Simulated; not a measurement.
C2H5ClNOP: molecular dynamics (part 1 of 3)

The run: molecular dynamics of C2H5ClNOP. Method and program: RKS PBE-D4/def2-SVP.

It belongs to a series of runs on one base structure; here: dynamics from the highest image of the converged band. Figures and captions count atoms from 1; the log counts them from 0 in places.

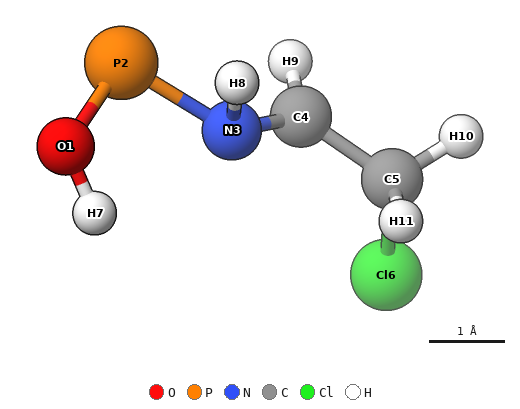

The starting structure (ball-and-stick view, seen at a tilt; atoms are numbered from 1 in the order of the input).

**Input file**
```yaml
crystal:
  periodic: [false, false, false]
  atoms:
    - { symbol: O, position_ang: [1.344664, -2.905591, -0.053921] }
    - { symbol: P, position_ang: [0.361565, -2.120423, 1.045921] }
    - { symbol: "N", position_ang: [0.226425, -0.569718, 0.218291] }
    - { symbol: C, position_ang: [-0.619984, 0.438165, 0.404569] }
    - { symbol: C, position_ang: [-0.455357, 1.692214, -0.356276] }
    - { symbol: Cl, position_ang: [-1.723836, 1.831444, -1.707996] }
    - { symbol: H, position_ang: [1.304472, -2.460675, -0.926708] }
    - { symbol: H, position_ang: [1.204833, -0.645759, 0.911664] }
    - { symbol: H, position_ang: [-1.49244, 0.347056, 1.083939] }
    - { symbol: H, position_ang: [-0.615514, 2.600197, 0.256227] }
    - { symbol: H, position_ang: [0.530472, 1.735891, -0.85501] }
basis:
  gaussian: { orbitals: def2-SVP }
hamiltonian:
  xc: pbe
  dispersion: d4
md:
  timestep: 0.5
  n_steps: 200
  ensemble: nve
  temperature: 300.0
  initial_velocities: maxwell_boltzmann
  seed: 8729
```

Run on 2 threads of Intel Xeon (Sapphire Rapids), 16 GiB of memory available, shared host.

Launched with:
```bash
dft run input.yaml --threads 2 --pin off --max-ram 3072MiB --backend cpu --events-out ev --progress --plain --runs-dir out
```

**Output**
```
Engine: dft, x86_64-unknown-linux-gnu
Functional definition: PBE
  parameter kappa = 0.804
  parameter beta = 0.06672455060314922
  exchange = pbe_x(kappa = kappa, mu = beta*pi^2/3)
  correlation = pbe_c(beta = beta)
1323 factors; their error is unknown
mean field evaluation 1: about -27455.2909 eV, gradient 8.8e1 eV
mean field evaluation 2: about -27312.3057 eV, gradient 2.3e2 eV
mean field evaluation 4: about -27463.6024 eV, gradient 6.2e1 eV
mean field evaluation 8: about -27474.4522 eV, gradient 4.6e-1 eV
mean field evaluation 16: about -27474.3902 eV, gradient 3.0e-3 eV
mean field -27474.39017674 eV, -1009.6652161847 hartree, gradient 6.1e-5 eV, S^2 0.000000; 0 other end points of the search recorded, 0 dependent functions left out
the calculation of the forces begins
reference -27474.39020998 eV, -1009.6652174062 hartree; 32, 32 occupied and 85, 85 virtual orbitals, 1323 factors
md step     0: t =     0.00 fs  T =   300.0 K  F+E_penalty+E_count = -27474.64518326 eV  E_kin = 0.349002 eV  conserved = -27474.29618126 eV  (32 SCF iters)
these checks for a lower state are left out or cut short: starts, cluster_reference, orbital_swaps, neighbouring_geometries, increment
1323 factors; their error is unknown
mean field -27474.38125047 eV, -1009.6648881503 hartree, gradient 1.1e-5 eV, S^2 0.000000; 0 other end points of the search recorded, 0 dependent functions left out
the calculation of the forces begins
reference -27474.38128362 eV, -1009.6648893686 hartree; 32, 32 occupied and 85, 85 virtual orbitals, 1323 factors
md step     1: t =     0.50 fs  T =   292.4 K  F+E_penalty+E_count = -27474.63618037 eV  E_kin = 0.340163 eV  conserved = -27474.29601753 eV  (36 SCF iters, 3 dispersion substeps)
[... from here on the SCF iterations and repeated set-up lines of each step are left out, up to the last step ...]
md step     2: t =     1.00 fs  T =   273.0 K  F+E_penalty+E_count = -27474.61313664 eV  E_kin = 0.317645 eV  conserved = -27474.29549209 eV  (36 SCF iters, 3 dispersion substeps)
md step     3: t =     1.50 fs  T =   248.9 K  F+E_penalty+E_count = -27474.58434007 eV  E_kin = 0.289519 eV  conserved = -27474.29482115 eV  (36 SCF iters, 3 dispersion substeps)
md step     4: t =     2.00 fs  T =   228.5 K  F+E_penalty+E_count = -27474.56019098 eV  E_kin = 0.265851 eV  conserved = -27474.29433949 eV  (36 SCF iters, 3 dispersion substeps)
md step     5: t =     2.50 fs  T =   218.2 K  F+E_penalty+E_count = -27474.54813006 eV  E_kin = 0.253847 eV  conserved = -27474.29428278 eV  (34 SCF iters, 3 dispersion substeps)
md step     6: t =     3.00 fs  T =   218.8 K  F+E_penalty+E_count = -27474.54913214 eV  E_kin = 0.254525 eV  conserved = -27474.29460714 eV  (35 SCF iters, 3 dispersion substeps)
md step     7: t =     3.50 fs  T =   226.3 K  F+E_penalty+E_count = -27474.55829146 eV  E_kin = 0.263236 eV  conserved = -27474.29505530 eV  (36 SCF iters, 3 dispersion substeps)
md step     8: t =     4.00 fs  T =   234.9 K  F+E_penalty+E_count = -27474.56860657 eV  E_kin = 0.273227 eV  conserved = -27474.29537970 eV  (36 SCF iters, 3 dispersion substeps)
md step     9: t =     4.50 fs  T =   240.1 K  F+E_penalty+E_count = -27474.57478324 eV  E_kin = 0.279299 eV  conserved = -27474.29548389 eV  (36 SCF iters, 3 dispersion substeps)
md step    10: t =     5.00 fs  T =   240.2 K  F+E_penalty+E_count = -27474.57489025 eV  E_kin = 0.279489 eV  conserved = -27474.29540159 eV  (34 SCF iters, 3 dispersion substeps)
md step    11: t =     5.50 fs  T =   236.2 K  F+E_penalty+E_count = -27474.57002497 eV  E_kin = 0.274819 eV  conserved = -27474.29520606 eV  (35 SCF iters, 3 dispersion substeps)
md step    12: t =     6.00 fs  T =   230.6 K  F+E_penalty+E_count = -27474.56324705 eV  E_kin = 0.268295 eV  conserved = -27474.29495230 eV  (34 SCF iters, 3 dispersion substeps)
md step    13: t =     6.50 fs  T =   226.9 K  F+E_penalty+E_count = -27474.55866439 eV  E_kin = 0.263988 eV  conserved = -27474.29467600 eV  (34 SCF iters, 3 dispersion substeps)
md step    14: t =     7.00 fs  T =   229.0 K  F+E_penalty+E_count = -27474.56076655 eV  E_kin = 0.266348 eV  conserved = -27474.29441879 eV  (34 SCF iters, 3 dispersion substeps)
md step    15: t =     7.50 fs  T =   240.2 K  F+E_penalty+E_count = -27474.57368842 eV  E_kin = 0.279443 eV  conserved = -27474.29424506 eV  (33 SCF iters, 3 dispersion substeps)
md step    16: t =     8.00 fs  T =   263.0 K  F+E_penalty+E_count = -27474.60020711 eV  E_kin = 0.305986 eV  conserved = -27474.29422122 eV  (33 SCF iters, 3 dispersion substeps)
md step    17: t =     8.50 fs  T =   297.8 K  F+E_penalty+E_count = -27474.64077001 eV  E_kin = 0.346403 eV  conserved = -27474.29436672 eV  (34 SCF iters, 3 dispersion substeps)
md step    18: t =     9.00 fs  T =   342.7 K  F+E_penalty+E_count = -27474.69327554 eV  E_kin = 0.398670 eV  conserved = -27474.29460582 eV  (33 SCF iters, 3 dispersion substeps)
md step    19: t =     9.50 fs  T =   395.0 K  F+E_penalty+E_count = -27474.75428762 eV  E_kin = 0.459508 eV  conserved = -27474.29477976 eV  (35 SCF iters, 3 dispersion substeps)
md step    20: t =    10.00 fs  T =   452.8 K  F+E_penalty+E_count = -27474.82151535 eV  E_kin = 0.526767 eV  conserved = -27474.29474806 eV  (32 SCF iters, 3 dispersion substeps)
md step    21: t =    10.50 fs  T =   517.0 K  F+E_penalty+E_count = -27474.89593754 eV  E_kin = 0.601409 eV  conserved = -27474.29452856 eV  (32 SCF iters, 3 dispersion substeps)
md step    22: t =    11.00 fs  T =   590.6 K  F+E_penalty+E_count = -27474.98141632 eV  E_kin = 0.687083 eV  conserved = -27474.29433291 eV  (32 SCF iters, 3 dispersion substeps)
md step    23: t =    11.50 fs  T =   676.6 K  F+E_penalty+E_count = -27475.08147152 eV  E_kin = 0.787064 eV  conserved = -27474.29440709 eV  (30 SCF iters, 3 dispersion substeps)
md step    24: t =    12.00 fs  T =   774.4 K  F+E_penalty+E_count = -27475.19565665 eV  E_kin = 0.900850 eV  conserved = -27474.29480690 eV  (31 SCF iters, 3 dispersion substeps)
md step    25: t =    12.50 fs  T =   879.7 K  F+E_penalty+E_count = -27475.31869200 eV  E_kin = 1.023338 eV  conserved = -27474.29535424 eV  (32 SCF iters, 3 dispersion substeps)
md step    26: t =    13.00 fs  T =   986.1 K  F+E_penalty+E_count = -27475.44297149 eV  E_kin = 1.147160 eV  conserved = -27474.29581177 eV  (31 SCF iters, 3 dispersion substeps)
md step    27: t =    13.50 fs  T =  1088.2 K  F+E_penalty+E_count = -27475.56202084 eV  E_kin = 1.265956 eV  conserved = -27474.29606472 eV  (31 SCF iters, 3 dispersion substeps)
md step    28: t =    14.00 fs  T =  1182.9 K  F+E_penalty+E_count = -27475.67227136 eV  E_kin = 1.376119 eV  conserved = -27474.29615222 eV  (32 SCF iters, 3 dispersion substeps)
md step    29: t =    14.50 fs  T =  1269.1 K  F+E_penalty+E_count = -27475.77256614 eV  E_kin = 1.476376 eV  conserved = -27474.29618987 eV  (32 SCF iters, 3 dispersion substeps)
md step    30: t =    15.00 fs  T =  1346.3 K  F+E_penalty+E_count = -27475.86247238 eV  E_kin = 1.566189 eV  conserved = -27474.29628359 eV  (31 SCF iters, 3 dispersion substeps)
md step    31: t =    15.50 fs  T =  1413.3 K  F+E_penalty+E_count = -27475.94068702 eV  E_kin = 1.644200 eV  conserved = -27474.29648703 eV  (31 SCF iters, 3 dispersion substeps)
md step    32: t =    16.00 fs  T =  1467.7 K  F+E_penalty+E_count = -27476.00423713 eV  E_kin = 1.707449 eV  conserved = -27474.29678851 eV  (30 SCF iters, 3 dispersion substeps)
md step    33: t =    16.50 fs  T =  1505.6 K  F+E_penalty+E_count = -27476.04865451 eV  E_kin = 1.751527 eV  conserved = -27474.29712751 eV  (31 SCF iters, 3 dispersion substeps)
md step    34: t =    17.00 fs  T =  1522.8 K  F+E_penalty+E_count = -27476.06892665 eV  E_kin = 1.771514 eV  conserved = -27474.29741288 eV  (31 SCF iters, 3 dispersion substeps)
md step    35: t =    17.50 fs  T =  1515.8 K  F+E_penalty+E_count = -27476.06092980 eV  E_kin = 1.763388 eV  conserved = -27474.29754136 eV  (31 SCF iters, 3 dispersion substeps)
md step    36: t =    18.00 fs  T =  1483.3 K  F+E_penalty+E_count = -27476.02302141 eV  E_kin = 1.725596 eV  conserved = -27474.29742572 eV  (31 SCF iters, 3 dispersion substeps)
md step    37: t =    18.50 fs  T =  1427.3 K  F+E_penalty+E_count = -27475.95740125 eV  E_kin = 1.660385 eV  conserved = -27474.29701597 eV  (31 SCF iters, 3 dispersion substeps)
md step    38: t =    19.00 fs  T =  1353.4 K  F+E_penalty+E_count = -27475.87080431 eV  E_kin = 1.574457 eV  conserved = -27474.29634710 eV  (30 SCF iters, 3 dispersion substeps)
md step    39: t =    19.50 fs  T =  1270.7 K  F+E_penalty+E_count = -27475.77382386 eV  E_kin = 1.478239 eV  conserved = -27474.29558467 eV  (31 SCF iters, 3 dispersion substeps)
md step    40: t =    20.00 fs  T =  1189.0 K  F+E_penalty+E_count = -27475.67824760 eV  E_kin = 1.383240 eV  conserved = -27474.29500746 eV  (31 SCF iters, 3 dispersion substeps)
md step    41: t =    20.50 fs  T =  1115.7 K  F+E_penalty+E_count = -27475.59279149 eV  E_kin = 1.297925 eV  conserved = -27474.29486635 eV  (31 SCF iters, 3 dispersion substeps)
md step    42: t =    21.00 fs  T =  1052.3 K  F+E_penalty+E_count = -27475.51941234 eV  E_kin = 1.224230 eV  conserved = -27474.29518212 eV  (32 SCF iters, 3 dispersion substeps)
md step    43: t =    21.50 fs  T =   994.9 K  F+E_penalty+E_count = -27475.45307080 eV  E_kin = 1.157372 eV  conserved = -27474.29569905 eV  (33 SCF iters, 3 dispersion substeps)
md step    44: t =    22.00 fs  T =   936.5 K  F+E_penalty+E_count = -27475.38556071 eV  E_kin = 1.089489 eV  conserved = -27474.29607125 eV  (32 SCF iters, 3 dispersion substeps)
md step    45: t =    22.50 fs  T =   872.2 K  F+E_penalty+E_count = -27475.31072610 eV  E_kin = 1.014629 eV  conserved = -27474.29609671 eV  (32 SCF iters, 3 dispersion substeps)
md step    46: t =    23.00 fs  T =   801.0 K  F+E_penalty+E_count = -27475.22766411 eV  E_kin = 0.931875 eV  conserved = -27474.29578870 eV  (32 SCF iters, 3 dispersion substeps)
md step    47: t =    23.50 fs  T =   726.7 K  F+E_penalty+E_count = -27475.14070788 eV  E_kin = 0.845411 eV  conserved = -27474.29529669 eV  (32 SCF iters, 3 dispersion substeps)
md step    48: t =    24.00 fs  T =   655.4 K  F+E_penalty+E_count = -27475.05723820 eV  E_kin = 0.762443 eV  conserved = -27474.29479482 eV  (32 SCF iters, 3 dispersion substeps)
md step    49: t =    24.50 fs  T =   593.6 K  F+E_penalty+E_count = -27474.98496872 eV  E_kin = 0.690549 eV  conserved = -27474.29441934 eV  (33 SCF iters, 3 dispersion substeps)
md step    50: t =    25.00 fs  T =   546.3 K  F+E_penalty+E_count = -27474.92974288 eV  E_kin = 0.635493 eV  conserved = -27474.29425011 eV  (33 SCF iters, 3 dispersion substeps)
md step    51: t =    25.50 fs  T =   515.6 K  F+E_penalty+E_count = -27474.89417998 eV  E_kin = 0.599861 eV  conserved = -27474.29431872 eV  (34 SCF iters, 3 dispersion substeps)
md step    52: t =    26.00 fs  T =   500.7 K  F+E_penalty+E_count = -27474.87713081 eV  E_kin = 0.582517 eV  conserved = -27474.29461341 eV  (34 SCF iters, 3 dispersion substeps)
md step    53: t =    26.50 fs  T =   497.5 K  F+E_penalty+E_count = -27474.87388224 eV  E_kin = 0.578806 eV  conserved = -27474.29507662 eV  (33 SCF iters, 3 dispersion substeps)
md step    54: t =    27.00 fs  T =   499.9 K  F+E_penalty+E_count = -27474.87714407 eV  E_kin = 0.581548 eV  conserved = -27474.29559640 eV  (34 SCF iters, 3 dispersion substeps)
md step    55: t =    27.50 fs  T =   501.0 K  F+E_penalty+E_count = -27474.87889439 eV  E_kin = 0.582881 eV  conserved = -27474.29601329 eV  (34 SCF iters, 3 dispersion substeps)
md step    56: t =    28.00 fs  T =   495.8 K  F+E_penalty+E_count = -27474.87292309 eV  E_kin = 0.576760 eV  conserved = -27474.29616296 eV  (33 SCF iters, 3 dispersion substeps)
md step    57: t =    28.50 fs  T =   482.5 K  F+E_penalty+E_count = -27474.85732999 eV  E_kin = 0.561358 eV  conserved = -27474.29597226 eV  (33 SCF iters, 3 dispersion substeps)
md step    58: t =    29.00 fs  T =   464.2 K  F+E_penalty+E_count = -27474.83552674 eV  E_kin = 0.539973 eV  conserved = -27474.29555379 eV  (34 SCF iters, 3 dispersion substeps)
md step    59: t =    29.50 fs  T =   446.3 K  F+E_penalty+E_count = -27474.81439934 eV  E_kin = 0.519204 eV  conserved = -27474.29519556 eV  (51 SCF iters, 3 dispersion substeps)
md step    60: t =    30.00 fs  T =   433.9 K  F+E_penalty+E_count = -27474.79998651 eV  E_kin = 0.504823 eV  conserved = -27474.29516383 eV  (35 SCF iters, 3 dispersion substeps)
md step    61: t =    30.50 fs  T =   428.1 K  F+E_penalty+E_count = -27474.79354696 eV  E_kin = 0.498070 eV  conserved = -27474.29547697 eV  (34 SCF iters, 3 dispersion substeps)
md step    62: t =    31.00 fs  T =   425.8 K  F+E_penalty+E_count = -27474.79127551 eV  E_kin = 0.495404 eV  conserved = -27474.29587163 eV  (34 SCF iters, 3 dispersion substeps)
md step    63: t =    31.50 fs  T =   423.0 K  F+E_penalty+E_count = -27474.78811464 eV  E_kin = 0.492111 eV  conserved = -27474.29600333 eV  (34 SCF iters, 3 dispersion substeps)
md step    64: t =    32.00 fs  T =   418.7 K  F+E_penalty+E_count = -27474.78280610 eV  E_kin = 0.487125 eV  conserved = -27474.29568153 eV  (34 SCF iters, 3 dispersion substeps)
md step    65: t =    32.50 fs  T =   417.5 K  F+E_penalty+E_count = -27474.78070644 eV  E_kin = 0.485723 eV  conserved = -27474.29498325 eV  (34 SCF iters, 3 dispersion substeps)
md step    66: t =    33.00 fs  T =   428.4 K  F+E_penalty+E_count = -27474.79262172 eV  E_kin = 0.498405 eV  conserved = -27474.29421671 eV  (34 SCF iters, 3 dispersion substeps)
md step    67: t =    33.50 fs  T =   461.1 K  F+E_penalty+E_count = -27474.83021337 eV  E_kin = 0.536451 eV  conserved = -27474.29376254 eV  (34 SCF iters, 3 dispersion substeps)
md step    68: t =    34.00 fs  T =   521.3 K  F+E_penalty+E_count = -27474.90037158 eV  E_kin = 0.606507 eV  conserved = -27474.29386489 eV  (32 SCF iters, 3 dispersion substeps)
md step    69: t =    34.50 fs  T =   607.8 K  F+E_penalty+E_count = -27475.00160192 eV  E_kin = 0.707096 eV  conserved = -27474.29450562 eV  (32 SCF iters, 3 dispersion substeps)
md step    70: t =    35.00 fs  T =   712.4 K  F+E_penalty+E_count = -27475.12422533 eV  E_kin = 0.828774 eV  conserved = -27474.29545165 eV  (32 SCF iters, 3 dispersion substeps)
md step    71: t =    35.50 fs  T =   822.9 K  F+E_penalty+E_count = -27475.25374913 eV  E_kin = 0.957335 eV  conserved = -27474.29641437 eV  (33 SCF iters, 3 dispersion substeps)
md step    72: t =    36.00 fs  T =   926.6 K  F+E_penalty+E_count = -27475.37516652 eV  E_kin = 1.077986 eV  conserved = -27474.29718003 eV  (31 SCF iters, 3 dispersion substeps)
md step    73: t =    36.50 fs  T =  1013.2 K  F+E_penalty+E_count = -27475.47630987 eV  E_kin = 1.178678 eV  conserved = -27474.29763233 eV  (32 SCF iters, 3 dispersion substeps)
md step    74: t =    37.00 fs  T =  1076.3 K  F+E_penalty+E_count = -27475.54981443 eV  E_kin = 1.252096 eV  conserved = -27474.29771873 eV  (31 SCF iters, 3 dispersion substeps)
md step    75: t =    37.50 fs  T =  1114.5 K  F+E_penalty+E_count = -27475.59404258 eV  E_kin = 1.296596 eV  conserved = -27474.29744698 eV  (31 SCF iters, 3 dispersion substeps)
md step    76: t =    38.00 fs  T =  1131.2 K  F+E_penalty+E_count = -27475.61292858 eV  E_kin = 1.315996 eV  conserved = -27474.29693305 eV  (30 SCF iters, 3 dispersion substeps)
md step    77: t =    38.50 fs  T =  1132.7 K  F+E_penalty+E_count = -27475.61411368 eV  E_kin = 1.317701 eV  conserved = -27474.29641252 eV  (31 SCF iters, 3 dispersion substeps)
md step    78: t =    39.00 fs  T =  1125.4 K  F+E_penalty+E_count = -27475.60535009 eV  E_kin = 1.309228 eV  conserved = -27474.29612225 eV  (31 SCF iters, 3 dispersion substeps)
md step    79: t =    39.50 fs  T =  1113.1 K  F+E_penalty+E_count = -27475.59099896 eV  E_kin = 1.294889 eV  conserved = -27474.29610960 eV  (31 SCF iters, 3 dispersion substeps)
md step    80: t =    40.00 fs  T =  1096.1 K  F+E_penalty+E_count = -27475.57132741 eV  E_kin = 1.275138 eV  conserved = -27474.29618923 eV  (30 SCF iters, 3 dispersion substeps)
md step    81: t =    40.50 fs  T =  1073.7 K  F+E_penalty+E_count = -27475.54517977 eV  E_kin = 1.249058 eV  conserved = -27474.29612160 eV  (30 SCF iters, 3 dispersion substeps)
md step    82: t =    41.00 fs  T =  1046.7 K  F+E_penalty+E_count = -27475.51348930 eV  E_kin = 1.217669 eV  conserved = -27474.29582066 eV  (31 SCF iters, 3 dispersion substeps)
md step    83: t =    41.50 fs  T =  1018.8 K  F+E_penalty+E_count = -27475.48064190 eV  E_kin = 1.185252 eV  conserved = -27474.29538979 eV  (32 SCF iters, 3 dispersion substeps)
md step    84: t =    42.00 fs  T =   995.4 K  F+E_penalty+E_count = -27475.45304291 eV  E_kin = 1.158032 eV  conserved = -27474.29501050 eV  (32 SCF iters, 3 dispersion substeps)
md step    85: t =    42.50 fs  T =   981.3 K  F+E_penalty+E_count = -27475.43643154 eV  E_kin = 1.141615 eV  conserved = -27474.29481692 eV  (31 SCF iters, 3 dispersion substeps)
md step    86: t =    43.00 fs  T =   979.0 K  F+E_penalty+E_count = -27475.43380763 eV  E_kin = 1.138965 eV  conserved = -27474.29484305 eV  (32 SCF iters, 3 dispersion substeps)
md step    87: t =    43.50 fs  T =   988.3 K  F+E_penalty+E_count = -27475.44481937 eV  E_kin = 1.149774 eV  conserved = -27474.29504525 eV  (32 SCF iters, 3 dispersion substeps)
md step    88: t =    44.00 fs  T =  1006.6 K  F+E_penalty+E_count = -27475.46635540 eV  E_kin = 1.171003 eV  conserved = -27474.29535222 eV  (32 SCF iters, 3 dispersion substeps)
md step    89: t =    44.50 fs  T =  1029.7 K  F+E_penalty+E_count = -27475.49362530 eV  E_kin = 1.197924 eV  conserved = -27474.29570081 eV  (32 SCF iters, 3 dispersion substeps)
md step    90: t =    45.00 fs  T =  1053.1 K  F+E_penalty+E_count = -27475.52118560 eV  E_kin = 1.225145 eV  conserved = -27474.29604069 eV  (33 SCF iters, 3 dispersion substeps)
md step    91: t =    45.50 fs  T =  1072.3 K  F+E_penalty+E_count = -27475.54380909 eV  E_kin = 1.247491 eV  conserved = -27474.29631841 eV  (31 SCF iters, 3 dispersion substeps)
md step    92: t =    46.00 fs  T =  1083.9 K  F+E_penalty+E_count = -27475.55740219 eV  E_kin = 1.260938 eV  conserved = -27474.29646376 eV  (33 SCF iters, 3 dispersion substeps)
md step    93: t =    46.50 fs  T =  1086.3 K  F+E_penalty+E_count = -27475.56010102 eV  E_kin = 1.263688 eV  conserved = -27474.29641343 eV  (32 SCF iters, 3 dispersion substeps)
md step    94: t =    47.00 fs  T =  1080.5 K  F+E_penalty+E_count = -27475.55315247 eV  E_kin = 1.256975 eV  conserved = -27474.29617737 eV  (33 SCF iters, 3 dispersion substeps)
md step    95: t =    47.50 fs  T =  1069.9 K  F+E_penalty+E_count = -27475.54059236 eV  E_kin = 1.244688 eV  conserved = -27474.29590463 eV  (33 SCF iters, 3 dispersion substeps)
md step    96: t =    48.00 fs  T =  1058.2 K  F+E_penalty+E_count = -27475.52685960 eV  E_kin = 1.231013 eV  conserved = -27474.29584630 eV  (32 SCF iters, 3 dispersion substeps)
md step    97: t =    48.50 fs  T =  1046.0 K  F+E_penalty+E_count = -27475.51302026 eV  E_kin = 1.216839 eV  conserved = -27474.29618104 eV  (31 SCF iters, 3 dispersion substeps)
md step    98: t =    49.00 fs  T =  1029.2 K  F+E_penalty+E_count = -27475.49419091 eV  E_kin = 1.197350 eV  conserved = -27474.29684126 eV  (32 SCF iters, 3 dispersion substeps)
md step    99: t =    49.50 fs  T =   999.8 K  F+E_penalty+E_count = -27475.46061724 eV  E_kin = 1.163087 eV  conserved = -27474.29753035 eV  (32 SCF iters, 3 dispersion substeps)
md step   100: t =    50.00 fs  T =   949.2 K  F+E_penalty+E_count = -27475.40214259 eV  E_kin = 1.104231 eV  conserved = -27474.29791179 eV  (32 SCF iters, 3 dispersion substeps)
md step   101: t =    50.50 fs  T =   873.0 K  F+E_penalty+E_count = -27475.31335848 eV  E_kin = 1.015584 eV  conserved = -27474.29777430 eV  (33 SCF iters, 3 dispersion substeps)
```

Time and hardware: the PBE-D4/def2-SVP dynamics run behind this (11 atoms in its input) took 4.7 min (wall time) on 2 threads of Intel Xeon Platinum 8488C (Sapphire Rapids). The machine was shared, so the time is rough. The program was a development build.
